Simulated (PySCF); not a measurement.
## Electronic structure of C4H9NOSi (SMILES C=C1CN([SiH2]O)C1) in real space

The calculation's input:

```
{"job": {"kind": "nmr", "xc": "BP86", "basis": "pcSseg-1", "every": 1, "pop": false}, "charge": 0, "multiplicity": 1}
C      2.774523     0.413740     0.019493
C      1.496326     0.109115    -0.036862
C      0.609738    -0.902609     0.628362
N     -0.525375    -0.389411    -0.142061
Si    -2.121703    -0.178421     0.459082
O     -3.053564     0.424574    -0.727666
C      0.306125     0.638750    -0.780998
H      3.190371     1.214491    -0.568441
H      3.454116    -0.127153     0.655943
H      0.518594    -0.793432     1.712878
H      0.836406    -1.949060     0.401361
H     -2.511041    -1.524285     0.882337
H     -2.334641     0.838574     1.488546
H     -3.047144     0.028004    -1.594467
H      0.349616     0.531858    -1.870091
H      0.035679     1.670966    -0.542678
```

Launched as:

```sh
OMP_NUM_THREADS=1 python ens_run.py task.json out
```

Geometry: GFN2-xTB, coordinate held.

All numbers below come from PySCF, BP86/pcSseg-1, SCF density, gas phase, non-relativistic.

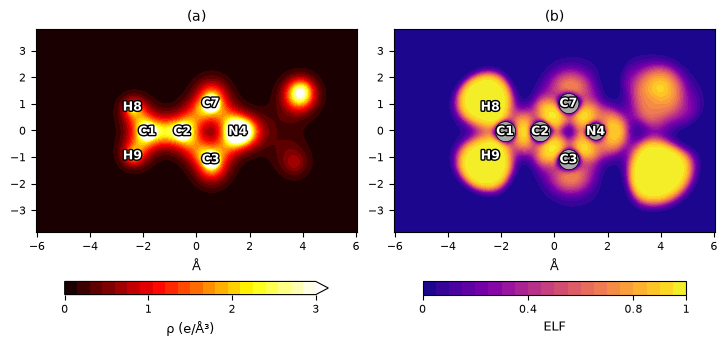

Figure 1. (a) total electron density; (b) electron localisation function on the plane of atoms H8, C1 and H9. Grey discs cover the atomic cores in the ELF map.

Interpret the plot.

Answer. Atoms in the plane: C, N and H. C–C (1.32 Å): ρ at the midpoint is about 2.3 e/Å³; the ELF peaks at about 0.90 between the atoms; a short, multiple covalent bond. C–N (1.46 Å): ρ at the midpoint is about 1.8 e/Å³; the ELF peaks at about 0.90 between the atoms; a covalent bond. C–C (1.50 Å): the density is about 1.7 e/Å³ at the midpoint; the ELF peaks at about 0.95 between the atoms (a shared electron pair). C–H (1.08 Å): ρ at the midpoint is about 2 e/Å³; the ELF climbs to about 1 towards the hydrogen, as it does in any bond to H (an ordinary covalent bond to hydrogen).

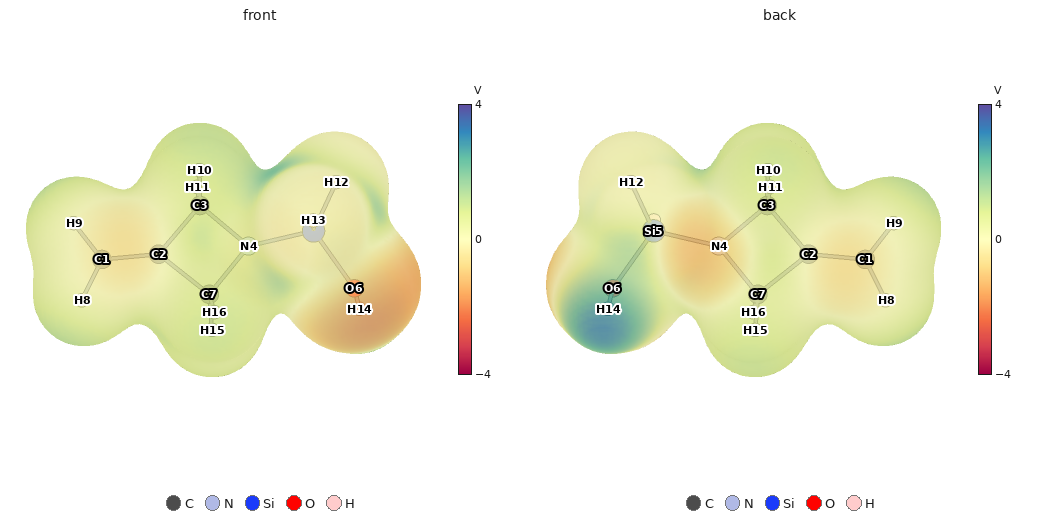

Figure 2. The molecular electrostatic potential painted on the density surface at 0.004 e/bohr³, seen from the front and from behind; red is negative and blue positive.

Where is the surface potential most negative and most positive?

Answer. The most negative region (about −1.7 V) lies over O6, the most positive (about +3.0 V) over H14. O6 is a likely acceptor of a hydrogen bond.

What dipole moment does the calculation give?

Answer. Its dipole moment is 1.58 D.

Cost: the BP86/pcSseg-1 NMR shielding run behind this (16 atoms in its input) took 37 s on one thread of Arm Neoverse V1, with a peak memory of 0.63 GiB. The host was shared, so the time is rough.
